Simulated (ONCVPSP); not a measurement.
## Fm: pseudopotential generation

- system: fermium (Fm, Z = 100), core [Xe] 4f14 5d10, reference valence 5f12 6s2 6p6 7s2, valence charge 22.
- method: ONCV potential, LDA (Perdew-Wang 92), scalar-relativistic, made with ONCVPSP 4.0.1

### Input
```
# ATOM AND REFERENCE CONFIGURATION
# atsym  z   nc   nv     iexc    psfile
  Fm 100.00   13    4  -001012      upf
#
#   n    l    f
    1    0    2.00
    2    0    2.00
    2    1    6.00
    3    0    2.00
    3    1    6.00
    3    2   10.00
    4    0    2.00
    4    1    6.00
    4    2   10.00
    4    3   14.00
    5    0    2.00
    5    1    6.00
    5    2   10.00
    5    3   12.00
    6    0    2.00
    6    1    6.00
    7    0    2.00
#
# PSEUDOPOTENTIAL AND OPTIMIZATION
# lmax
    3
#
#   l,   rc,      ep,       ncon, nbas, qcut
    0    1.75    0.00    4    7    7.40
    1    1.75    0.00    4    7    4.00
    2    1.85    0.11    4    8    4.70
    3    0.90    0.00    4    7   11.90
#
# LOCAL POTENTIAL
# lloc, lpopt,  rc(5),   dvloc0
    4    5    0.80    1.00
#
# VANDERBILT-KLEINMAN-BYLANDER PROJECTORs
# l, nproj, debl
    0    2    3.10
    1    2    2.30
    2    2    1.20
    3    1    1.40
#
# MODEL CORE CHARGE
# icmod, fcfact, rcfact
    1    0.70    0.00
#
# LOG DERIVATIVE ANALYSIS
# epsh1, epsh2, depsh
   -4.00    5.00    0.02
#
# OUTPUT GRID
# rlmax, drl
    6.00    0.01
#
# TEST CONFIGURATIONS
# ncnf
    4
# nvcnf
#   n    l    f
    4
    5    3   12.00
    6    0    2.00
    6    1    6.00
    7    0    1.00
#
    4
    5    3   12.00
    6    0    2.00
    6    1    6.00
    7    0    0.00
#
    4
    5    3   11.00
    6    0    2.00
    6    1    6.00
    7    0    0.00
#
    4
    5    3   12.00
    6    0    2.00
    6    1    5.00
    7    0    2.00
#
```

Hardware: 1 CPU thread, shared host.

Launched with:
```bash
oncvpsp.x < Fm.dat > Fm.out
```

### The program's output (extracts)
```
ONCVPSP  (Optimized Norm-Conservinng Vanderbilt PSeudopotential)
scalar-relativistic version 4.0.1

#   n    l    f        energy (Ha)
    1    0    2.00    -5.2511000E+03
    2    0    2.00    -1.0146419E+03
    2    1    6.00    -8.1359766E+02
    3    0    2.00    -2.6273643E+02
    3    1    6.00    -2.0806686E+02
    3    2   10.00    -1.6706922E+02
    4    0    2.00    -6.9999880E+01
    4    1    6.00    -5.2232777E+01
    4    2   10.00    -3.6626034E+01
    4    3   14.00    -2.0829271E+01
    5    0    2.00    -1.6078425E+01
    5    1    6.00    -1.0366032E+01
    5    2   10.00    -5.0164843E+00
    5    3   12.00    -1.8865769E-01
    6    0    2.00    -2.2182902E+00
    6    1    6.00    -9.2357165E-01
    7    0    2.00    -1.5645316E-01

Reference configufation results
  iterations    35
  all-electron total energy (Ha)   -3.47168634D+04

Begin loop to  construct optimized pseudo wave functions
and semi-local pseudopoentials for all angular momenta

Calculating optimized projector #   1

 for l=   0

    Fraction of norm inside rc  0.889177
    Optimizing pswf for qcut=   7.40 a_B^-1,  ecut=  27.35 Ha
    Residual kinetic energy error=  1.61D-06 Ha
 ERROR pspot:  first pseudo wave function has node,          program will stop
 ERROR pspot: try changing psp parameters for this l
```

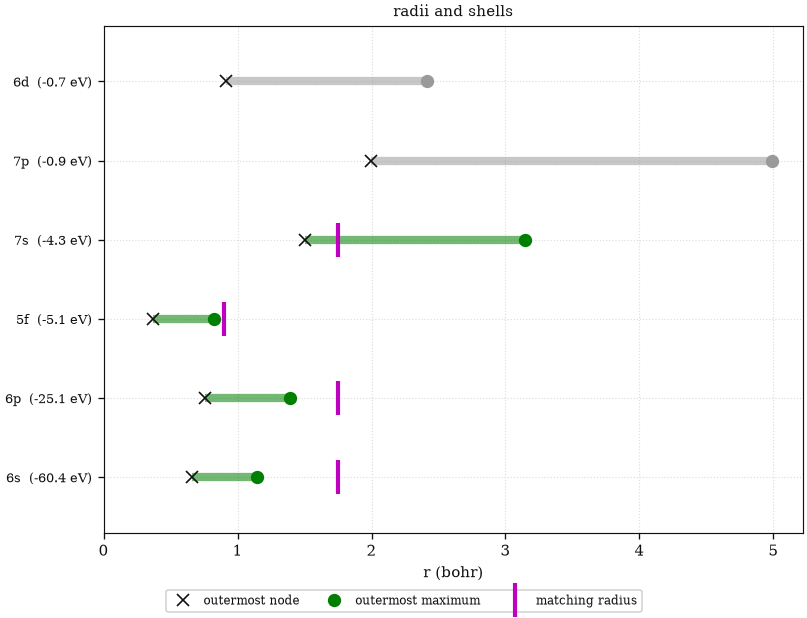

Figure 1. Outer shells of the all-electron reference atom: each bar runs from the outermost node (or the nucleus) to the outermost maximum of u(r); the tick is the radius chosen for the pseudo-wave. Shells without a tick have no pseudo-wave of their own. Levels, nodes and maxima are from ld1.x, scalar-relativistic.

- Radii against the shells: 6s: 1.75 bohr, outside the maximum; 6p: 1.75 bohr, outside the maximum; 5f: 0.90 bohr, outside the maximum; 7s: 1.75 bohr, between node and maximum.

### What the run reported

- outcome: ended with an error

### Diagnosis

The generator stopped with the message “ERROR pspot: first pseudo wave function has node, program will stop”. In words: the optimised pseudo-wave of the first projector has a node, so the radial equation cannot be inverted for a potential. It was at work on the s channel when it stopped.

Cost: the ONCVPSP run behind this lasted 0.33 s of wall time on one thread (processor not recorded).
